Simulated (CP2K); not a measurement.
**AlH3Br− (SMILES [AlH3-][Br]): GFN2-xTB**

What is the energy difference between two shapes of AlH3Br− at GFN2-xTB? 

The calculation is run with CP2K 2026.2.

3 further runs of the same task are left out: 1 that didn't finish, 2 set aside as unsound or not needed.

### Step 1. The structure to begin with

The species is AlH3Br− (5 atoms), meant as a singlet with charge -1. SMILES: `[AlH3-][Br]`. The shape comes from GFN2-xTB, which is rough for such elements, and wasn't checked as a minimum.

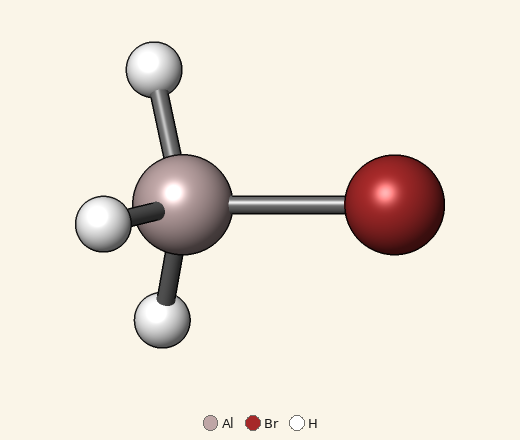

Viewed from a chosen angle; aluminium light grey, bromine red, hydrogen white.

### Step 2. Energy and gradient at GFN2-xTB

Contents of job.inp:

```
&GLOBAL
   PROJECT_NAME job
   RUN_TYPE ENERGY_FORCE
   PRINT_LEVEL MEDIUM
&END GLOBAL

&FORCE_EVAL
   METHOD QUICKSTEP
   &DFT
      CHARGE -1
      MULTIPLICITY 1
      ! Quickstep
      &QS
         METHOD XTB
         EPS_DEFAULT 1.0E-10
         &XTB
            GFN_TYPE TBLITE
            &TBLITE
               METHOD GFN2
            &END TBLITE
            CHECK_ATOMIC_CHARGES F
         &END XTB
      &END QS
      ! no periodic images
      &POISSON
         PERIODIC NONE
         POISSON_SOLVER ANALYTIC
      &END POISSON
      ! SCF settings
      &SCF
         SCF_GUESS ATOMIC
         EPS_SCF 1.0E-06
         MAX_SCF 150
         ADDED_MOS 4
         &DIAGONALIZATION
            ALGORITHM STANDARD
         &END DIAGONALIZATION
         &MIXING
            METHOD DIRECT_P_MIXING
            ALPHA 0.4
         &END MIXING
      &END SCF
      &PRINT
         &MOMENTS
            PERIODIC F
            REFERENCE COM
            MAX_MOMENT 1
         &END MOMENTS
         &MO ON
            ENERGIES T
            OCCUPATION_NUMBERS T
            NDIGITS 6
            &EACH
               QS_SCF 0
            &END EACH
            ADD_LAST NUMERIC
         &END MO
         &HIRSHFELD OFF
         &END HIRSHFELD
      &END PRINT
   &END DFT
   ! atoms, cell and kinds
   &SUBSYS
      ! box in angstrom
      &CELL
         ABC [angstrom] 10.9 10.5 10.9
         PERIODIC NONE
      &END CELL
      &COORD
         Al     0.111890    -0.001540    -0.142390
         Br    -1.314590     0.020460     1.667290
         H      0.134100     1.487580    -0.738230
         H     -0.483530    -1.058610    -1.191520
         H      1.552130    -0.447890     0.404850
      &END COORD
      &TOPOLOGY
         &CENTER_COORDINATES
         &END CENTER_COORDINATES
      &END TOPOLOGY
   &END SUBSYS
   ! extra output
   &PRINT
      &FORCES ON
      &END FORCES
   &END PRINT
&END FORCE_EVAL
```

Run with:

```sh
$ OMP_NUM_THREADS=1 cp2k.psmp job.inp > job.out
```

Log:

```text
CP2K| version string:                                       CP2K version 2026.2
[...]
 GLOBAL| Method name                                                        CP2K
[...]
 GLOBAL| Run type                                                   ENERGY_FORCE
[...]
                             - Atoms:                                          5
[...]
                             - Spherical basis functions:                     21
[...]
 Number of electrons:                                                         14
[...]
  *** SCF run converged in    14 steps ***
[...]
  Fermi energy:                                                -0.00193390416664
[...]
 TB_DIPOLE| Moment [Debye]         -3.48167040       0.05540327       4.41198775
 TB_DIPOLE| Derivative [a.u.]       0.00000000       0.00000000       0.00000000
[...]
 ENERGY| Total FORCE_EVAL ( QS ) energy [hartree]             -7.027290026500074
 FORCES| Atomic forces [hartree/bohr]
 FORCES|   Atom     x               y               z               |f|
 FORCES|      1  8.33688711E-06 -1.87677465E-05  8.84314368E-05   9.07846408E-05
 FORCES|      2  7.16970516E-05  2.01322848E-05 -9.88482421E-05   1.23760862E-04
 FORCES|      3 -4.83208151E-05 -6.27528688E-06  1.14859937E-05   5.00620460E-05
 FORCES|      4 -2.49538123E-05  9.43223622E-06 -2.02909225E-05   3.35168818E-05
 FORCES|      5 -6.75931130E-06 -4.52148768E-06  1.92217341E-05   2.08712051E-05
 FORCES| Sum    -1.28139144E-17 -1.44334414E-17 -1.04083409E-17
 FORCES| Total atomic force                                       2.19283878E-17
[...]
```

It took 0.22 s on 1 thread of Arm Neoverse V2, shared host.

### Step 3. The distorted shape, same level

Contents of molecule.inp:

```
&GLOBAL
    PROJECT molecule
    RUN_TYPE ENERGY_FORCE
    PRINT_LEVEL MEDIUM
&END GLOBAL

&FORCE_EVAL
    METHOD QS
    &DFT
        CHARGE -1
        ! Quickstep
        &QS
            METHOD XTB
            EPS_DEFAULT 1.0E-10
            &XTB
                GFN_TYPE TBLITE
                &TBLITE
                    METHOD GFN2
                &END TBLITE
                CHECK_ATOMIC_CHARGES F
            &END XTB
        &END QS
        &POISSON
            PERIODIC NONE
            POISSON_SOLVER ANALYTIC
        &END POISSON
        &SCF
            SCF_GUESS ATOMIC
            EPS_SCF 1.0E-06
            MAX_SCF 150
            ADDED_MOS 4
            &DIAGONALIZATION
                ALGORITHM STANDARD
            &END DIAGONALIZATION
            &MIXING
                METHOD DIRECT_P_MIXING
                ALPHA 0.4
            &END MIXING
        &END SCF
        ! extra output
        &PRINT
            &MOMENTS
                PERIODIC F
                REFERENCE COM
                MAX_MOMENT 1
            &END MOMENTS
            &MO ON
                ENERGIES T
                OCCUPATION_NUMBERS T
                NDIGITS 6
                &EACH
                    QS_SCF 0
                &END EACH
                ADD_LAST NUMERIC
            &END MO
            &HIRSHFELD OFF
            &END HIRSHFELD
        &END PRINT
    &END DFT
    ! structure
    &SUBSYS
        ! vacuum box
        &CELL
            ABC 10.8 10.4 10.8
            PERIODIC NONE
        &END CELL
        &COORD
            Al     0.167212     0.021401    -0.194507
            Br    -1.289558     0.029979     1.580816
            H      0.119252     1.427725    -0.751594
            H     -0.497152    -1.003350    -1.201594
            H      1.496491    -0.367066     0.408054
        &END COORD
        &TOPOLOGY
            &CENTER_COORDINATES
            &END CENTER_COORDINATES
        &END TOPOLOGY
    &END SUBSYS
    &PRINT
        &FORCES ON
        &END FORCES
    &END PRINT
&END FORCE_EVAL
```

Run with:

```sh
$ OMP_NUM_THREADS=1 cp2k.psmp -i molecule.inp > molecule.out 2>&1
```

Log:

```text
CP2K| version string:                                       CP2K version 2026.2
[...]
 GLOBAL| Method name                                                        CP2K
[...]
 GLOBAL| Run type                                                   ENERGY_FORCE
[...]
                             - Atoms:                                          5
[...]
                             - Spherical basis functions:                     21
[...]
 Number of electrons:                                                         14
[...]
  *** SCF run converged in    15 steps ***
[...]
  Fermi energy:                                                -0.00257060168593
[...]
 TB_DIPOLE| Moment [Debye]         -2.79805649       0.08257324       3.96695888
 TB_DIPOLE| Derivative [a.u.]       0.00000000       0.00000000       0.00000000
[...]
 ENERGY| Total FORCE_EVAL ( QS ) energy [hartree]             -7.023114652213567
 FORCES| Atomic forces [hartree/bohr]
 FORCES|   Atom     x               y               z               |f|
 FORCES|      1 -1.95372905E-02 -7.37415304E-03  3.01527106E-03   2.10991875E-02
 FORCES|      2 -3.36585551E-03  2.18699487E-05  4.89440560E-03   5.94008988E-03
 FORCES|      3  2.28413663E-03  1.80219152E-02 -8.30224138E-03   1.99733302E-02
 FORCES|      4  1.70588495E-03 -4.59823527E-03 -4.33398012E-03   6.54501297E-03
 FORCES|      5  1.89131244E-02 -6.07139687E-03  4.72654484E-03   2.04183339E-02
 FORCES| Sum    -2.08166817E-17  4.85722573E-17  1.47451495E-17
 FORCES| Total atomic force                                       5.48636296E-17
[...]
```

Wall time 0.22 s (1 thread of Arm Neoverse V2, shared host).

### Step 4. Outcome

At GFN2-xTB:

```
                                 quantity        value
                first shape: total energy  -7.02729 Eh
                 first shape: HOMO energy     -6.35 eV
                 first shape: LUMO energy      0.88 eV
               first shape: HOMO–LUMO gap      7.23 eV
    first shape: largest force on an atom   0.006 eV/Å
            distorted shape: total energy  -7.02311 Eh
             distorted shape: HOMO energy     -6.24 eV
             distorted shape: LUMO energy      0.84 eV
           distorted shape: HOMO–LUMO gap      7.09 eV
distorted shape: largest force on an atom   1.085 eV/Å
   energy change with the atoms displaced     0.114 eV
```

With the atoms displaced the energy rises by 0.11 eV (11.0 kJ/mol).
